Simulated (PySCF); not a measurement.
# C3H6O, SMILES `CC(C)=O`: electronic structure

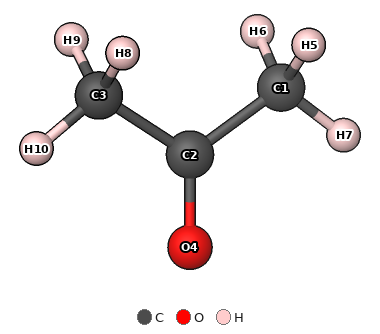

The molecule, with its atoms numbered as below. No frequency check shows the geometry to be a minimum.

Coordinates in Å:

```
C1       1.2678    0.6204   -0.0001
C2       0.0001   -0.1982    0.0000
C3      -1.2686    0.6190    0.0002
O4       0.0011   -1.4017   -0.0001
H5       1.2941    1.2590    0.8800
H6       1.2932    1.2597   -0.8802
H7       2.1366   -0.0322    0.0006
H8      -1.2961    1.2569    0.8803
H9      -1.2956    1.2576   -0.8799
H10     -2.1367   -0.0346   -0.0006
```

## 1. Bonding charge

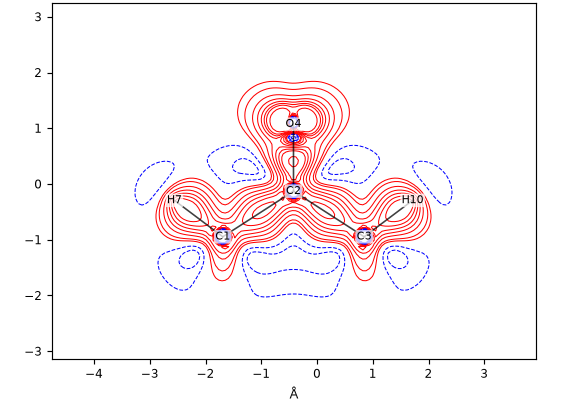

Deformation density (molecule less spherical, spin-averaged free atoms) in the plane of C1, C2, C3, O4, H7 and H10; contours at ±0.05 to ±0.8 e/Å³; solid red lines: gain, dashed blue lines: loss.

Computed with PySCF, HF/def2-SVPD, geometry: GFN2-xTB.

Q: Describe the bonding that the map shows.

A: C2–O4: +0.75 e/Å³ at the bond critical point (bond length 1.20 Å). C1–H7 and C3–H10: +0.70 e/Å³ at the bond critical point (bond length 1.09 Å). C1–C2 and C2–C3: +0.63 e/Å³ at the bond critical point (bond length 1.51 Å). In all, 2.3 electrons gather in the regions of gain relative to the promolecule.

Q: Where do the Hirshfeld charges lie?

A: The highest Hirshfeld charge is on C2 (+0.20 e), the lowest on O4 (−0.32 e).

```tsv
atom	charge (e)
C1	−0.10
C2	+0.20
C3	−0.10
O4	−0.32
H5	+0.05
H6	+0.05
H7	+0.06
H8	+0.05
H9	+0.05
H10	+0.06
```

## 2. Bond critical points

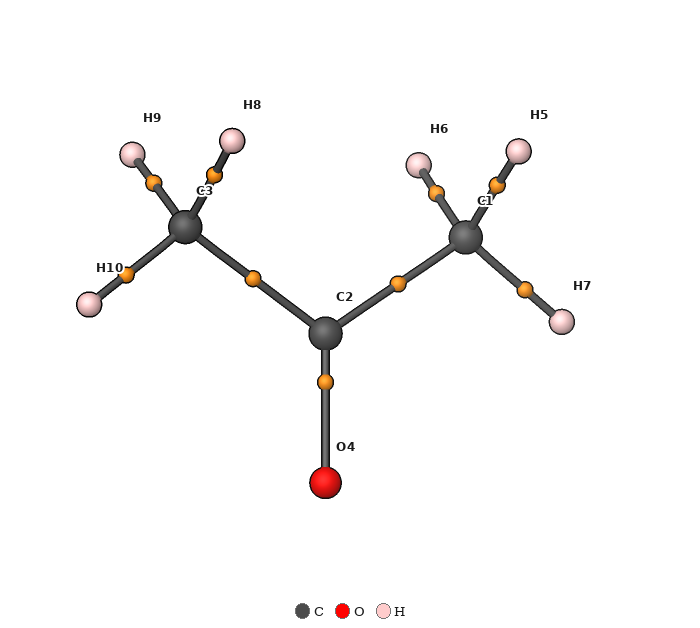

Molecular graph of the electron density (QTAIM): bond paths, bond critical points (orange), ring points (yellow, if any); weak paths are dashed.

Q: How many critical points of each kind are there, and does the count close?

A: 10 nuclei, 9 bond, 0 ring and 0 cage critical points: 10 − 9 + 0 − 0 = 1, as the Poincaré–Hopf relation requires.

Q: Tabulate density, Laplacian, ellipticity and energy density at the bond critical points (atomic units).

A:
```json
{"bond": "C2–O4", "length (Å)": "1.203", "ρ (a.u.)": "0.419", "∇²ρ (a.u.)": "+0.43", "ε": "0.06", "H (a.u.)": "−0.739"}
{"bond": "C1–H7 (2 alike)", "length (Å)": "1.087", "ρ (a.u.)": "0.285", "∇²ρ (a.u.)": "−1.10", "ε": "0.00", "H (a.u.)": "−0.317"}
{"bond": "C3–H8 (4 alike)", "length (Å)": "1.087", "ρ (a.u.)": "0.281", "∇²ρ (a.u.)": "−1.06", "ε": "0.01", "H (a.u.)": "−0.311"}
{"bond": "C1–C2 (2 alike)", "length (Å)": "1.509", "ρ (a.u.)": "0.270", "∇²ρ (a.u.)": "−0.76", "ε": "0.04", "H (a.u.)": "−0.241"}
```

Q: What kind of interaction is C1–H7?

A: Shared-shell (covalent): ρ = 0.285, ∇²ρ = −1.10, H = −0.317 a.u.

## 3. Local ionisation energy

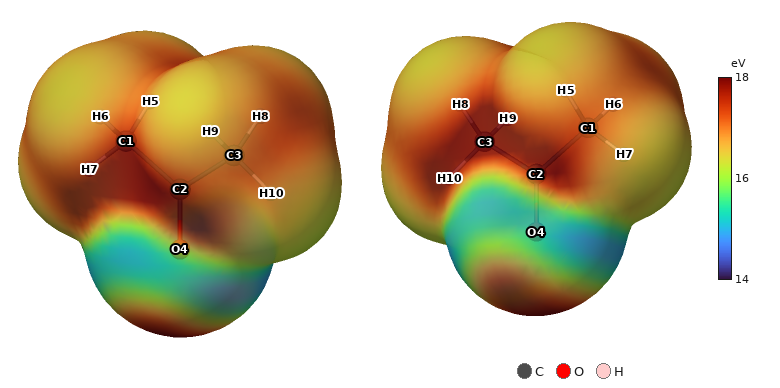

Average local ionisation energy on the surface of electron density 0.001 a.u. (back view left, front view right).

Q: Locate the minima of the map.

A: The lowest value is 14.8 eV, near O4 (1.84 Å) and H10 (1.99 Å). Further minima include 15.2 eV, off the C2–O4 bond (1.9 to 2.0 Å from its atoms); 16.2 eV, 1.3 Å from H10. For comparison, the highest occupied orbital lies at −11.3 eV.

Q: What volume does the surface enclose, and what is the dipole moment?

A: About 89 Å³; the dipole moment is 3.4 D.

## 4. Removing or adding an electron

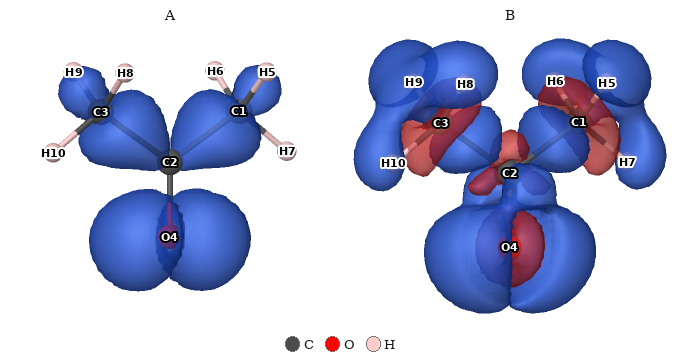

The Fukui function f⁻ from two separate SCF calculations and the density of the HOMO, at ±0.02 e/Å³ (blue positive, red negative).

PySCF calculation, PBE/def2-TZVP, gas phase; geometry: GFN2-xTB.

Q: Which panel is which, and how good is the frozen-orbital picture?

A: B is f⁻ (it has negative regions), A the HOMO density. The HOMO lies on O4 (64 %), C2 (11 %) and C1 and C3 (10 % each); f⁻ (Hirshfeld-condensed) is largest on O4 (0.35); the vertical ionisation energy is 9.44 eV (the stability of the cation's solution wasn't checked). Relaxation shifts 29 % of the electron between atoms. The orbital energy is −5.61 eV.

## 5. Localised orbitals

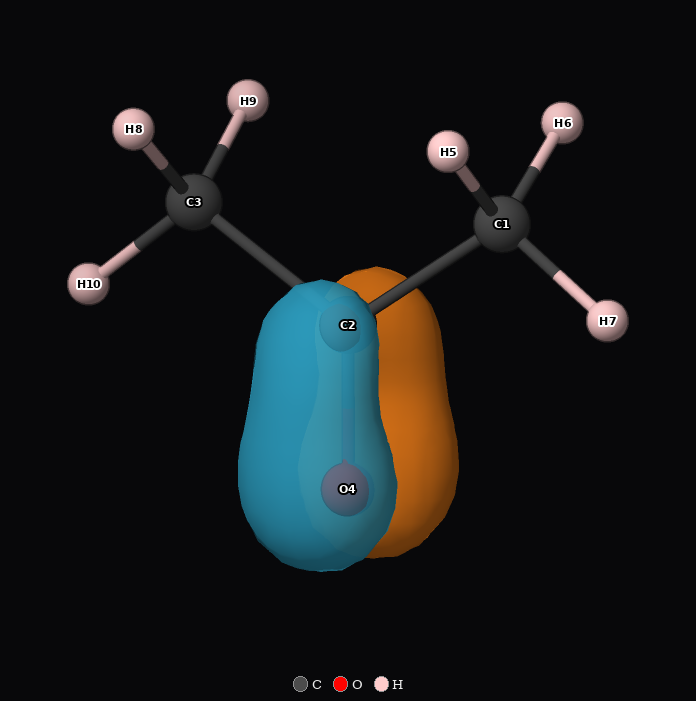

Intrinsic bond orbitals (IBO), occupied; each surface holds about 70 % of the orbital's density. Energies are diagonal elements of the Fock matrix.

PySCF calculation, LDA (SVWN)/def2-TZVP, gas phase; geometry: GFN2-xTB.

Q: What does this orbital represent?

A: π bond O4–C2 (O4 66 %, C2 33 %; −9.5 eV).

## 6. Stretching a bond

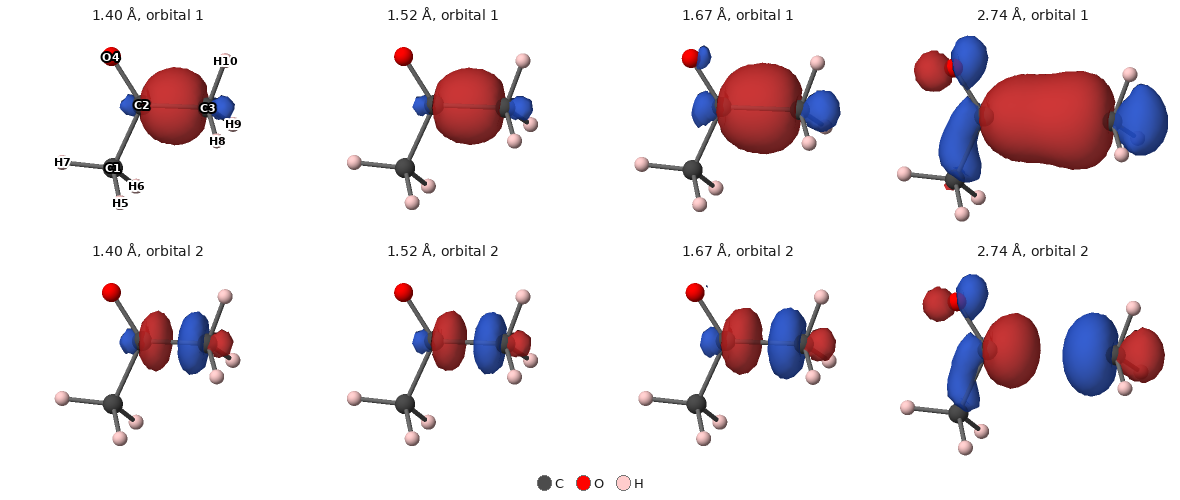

Rigid stretch of the C2–C3 bond. The two CASSCF(2,2) natural orbitals nearest half filling (orbital 1 the more occupied).

Computed with PySCF, def2-SVP basis, geometry: GFN2-xTB.

Q: How do the occupations change along the stretch?

A: 1.40 Å: 1.99 and 0.01; 1.52 Å: 1.98 and 0.02; 1.67 Å: 1.97 and 0.03; 2.74 Å: 1.65 and 0.35. At the longest distance computed (4.26 Å) they are 1.10 and 0.90, and the effective number of unpaired electrons is 2.0.

Q: Where does the UHF solution part from RHF?

A: Between 2.05 Å (⟨S²⟩ = 0, the two coincide) and 2.36 Å (⟨S²⟩ = 0.59); at 4.26 Å ⟨S²⟩ is 1.02 and UHF lies 4.7 eV below RHF.

Q: How much energy does the stretch cost?

A: By CASSCF, 3.9 eV from the lowest point of the scan (1.52 Å) to 4.26 Å; RHF gives 7.9 eV from its own lowest point. The fragments aren't relaxed and dynamic correlation is missing, so this isn't a bond dissociation energy.

The PySCF runs shown took 1.8 s, 100 s, 15 s and 2 min on 1 thread of Intel(R) Xeon(R) Platinum 8259CL CPU @ 2.50GHz (Skylake/Cascade Lake), with other jobs on the host.
